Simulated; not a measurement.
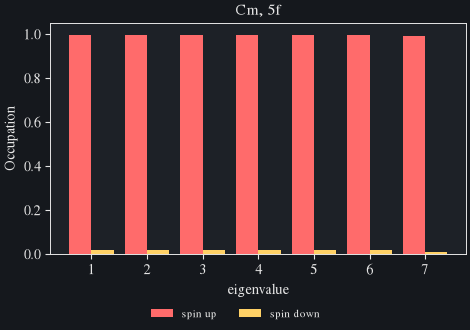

Eigenvalues of the local occupation matrix of the f shell (Löwdin-orthogonalised atomic projectors).

Calculation on CmIr$_{2}$, space group Fd-3m (No. 227), 6 atoms in the cell, MgCu2 type.

Computed with an electronic-structure code: DFT PBE+U by linear response, scalar-relativistic, plane waves, PAW, spin-polarised, 6×6×6 k mesh, 420 eV cutoff.

**How many states of the shell are filled, counting eigenvalues over 0.6?**

Counting eigenvalues over 0.6 as filled, Cm has 7 filled f states (f⁷), 7 up and 0 down; the eigenvalues sum to 7.1.

The run may have settled in a state above the lowest, so this need not be the ground state. The cell is at 8 GPa in this functional. Spin-orbit coupling is left out, which matters for Cm and Ir.

The run behind this (6 atoms in its input) took 25 s on 8 threads of Arm Neoverse V1, with a peak memory of 1.2 GiB. The host was shared with other jobs. The program was a development build.
